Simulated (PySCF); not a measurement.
C4H9FN2Si2 (SMILES C[SiH2]c1c(F)cnn1[SiH3])

| atom | x (Å) | y (Å) | z (Å) |
| --- | --- | --- | --- |
| C | -2.5215 | -0.2790 | -0.5578 |
| Si | -1.3193 | -0.6307 | 0.8690 |
| C | 0.4338 | -0.5799 | 0.2049 |
| C | 1.2544 | -1.6320 | -0.1458 |
| F | 0.9453 | -2.9367 | -0.0743 |
| C | 2.4637 | -1.0821 | -0.5897 |
| N | 2.3907 | 0.2279 | -0.5171 |
| N | 1.1735 | 0.5363 | -0.0426 |
| Si | 0.8408 | 2.2450 | 0.2089 |
| H | -2.4594 | -1.0479 | -1.3235 |
| H | -3.5469 | -0.2509 | -0.2016 |
| H | -2.3102 | 0.6754 | -1.0331 |
| H | -1.5441 | -1.9648 | 1.4295 |
| H | -1.4350 | 0.3970 | 1.9139 |
| H | 3.3450 | -1.5760 | -0.9452 |
| H | 1.9455 | 2.9058 | -0.4651 |
| H | -0.4664 | 2.5132 | -0.3937 |
| H | 0.8014 | 2.4857 | 1.6518 |

Geometry: GFN2-xTB.

The calculation used PBE0/pcSseg-1, SCF density, gas phase, non-relativistic (PySCF 2.14.0).

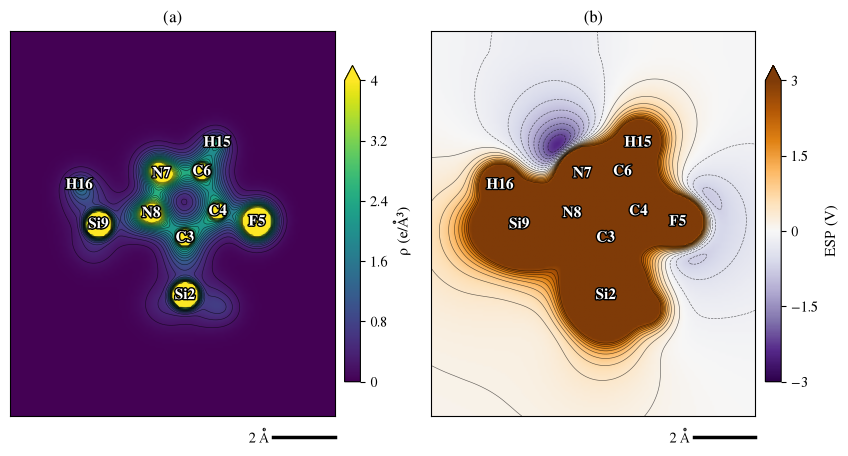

Figure 1. (a) total electron density; (b) electrostatic potential on the plane of atoms C3, N8 and N7.

Q: Read the bonding off the picture.

A: The plane passes through Si, C, F, N and H nuclei.
C–N (1.31 Å): ρ at the midpoint is about 2.6 e/Å³.
N–N (1.34 Å): ρ at the midpoint is about 2.5 e/Å³.
C–F (1.34 Å): ρ is about 2.3 e/Å³ halfway.
C–C (1.38 Å): ρ is about 2.1 e/Å³ halfway.
Si–N (1.76 Å): the density is about 1 e/Å³ at the midpoint.
In this plane, outside the dense part of the molecule, the potential is most negative (−2.4 V) near N7.

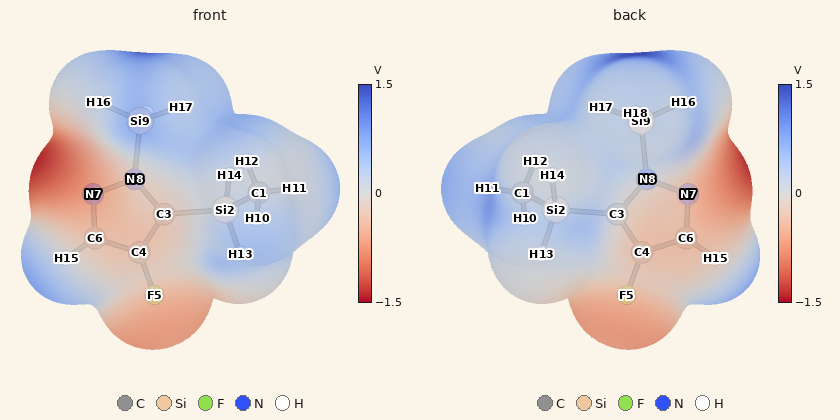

Figure 2. The electrostatic potential painted on the density surface at 0.001 e/bohr³, seen from the front and from behind; the colour scale runs from red (negative) to blue (positive).

Q: Which sites attract a positive test charge, and which a negative one?

A: A positive charge is drawn to the negative regions and a negative charge to the positive ones. The most negative region (about −1.4 V, or −32 kcal/mol for a unit charge) lies over N7, the most positive (about +1.4 V, or +32 kcal/mol for a unit charge) over Si9. N7 is a likely acceptor of a hydrogen bond.

Cost: the PBE0/pcSseg-1 NMR shielding run behind this (18 atoms in its input) took 59 s (wall time) on one thread of Arm Neoverse V1, with a peak memory of 0.95 GiB. The host was shared with other jobs, which can slow a run.
